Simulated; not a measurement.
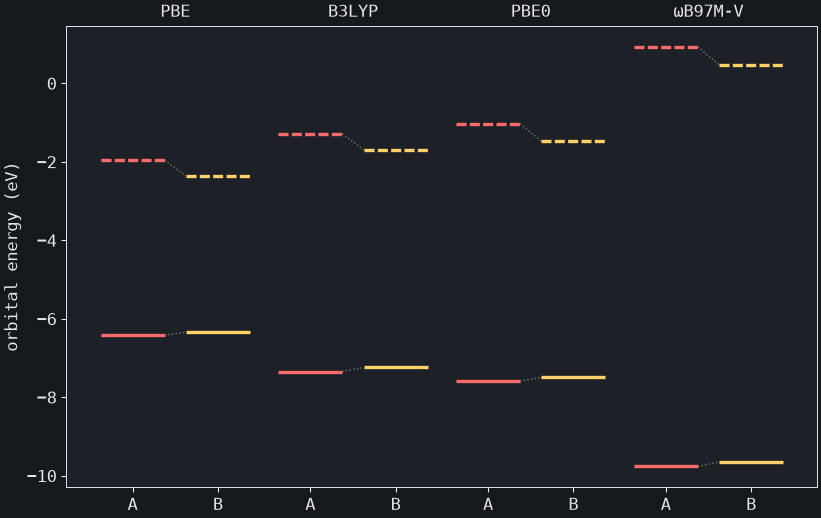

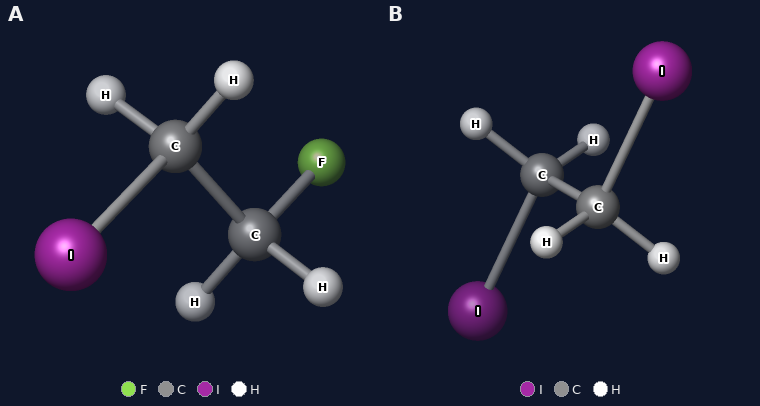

One change: A, C₂H₄FI (SMILES FCCI), becomes B, C₂H₄I₂ (SMILES ICCI). F on C is replaced by I. HOMO (solid) and LUMO (dashed) computed in def2-TZVPP at PBE0-D4/def2-TZVP geometries, both minima by their frequencies, gas phase. Empty levels above zero depend strongly on the basis.

What does the change do to HOMO and LUMO?

Answer. PBE: the HOMO rises by 0.08 eV, the LUMO falls by 0.40 eV, and the separation goes from 4.46 to 3.98 eV. B3LYP: the HOMO rises by 0.10 eV, the LUMO falls by 0.41 eV, and the separation goes from 6.06 to 5.55 eV. PBE0: the HOMO rises by 0.10 eV, the LUMO falls by 0.45 eV, and the separation goes from 6.56 to 6.02 eV. ωB97M-V: the HOMO rises by 0.12 eV, the LUMO falls by 0.46 eV, and the separation goes from 10.69 to 10.12 eV.

Do the functionals agree on the effect?

Answer. They agree on the direction for both levels; the HOMO shift lies between 0.08 and 0.12 eV and the LUMO shift between −0.46 and −0.40 eV, while the separations themselves differ by up to 6.2 eV between functionals.

Known limits of this run: core potentials past krypton; spin-orbit coupling is left out, and with I it can shift these values; one conformer of each flexible molecule.
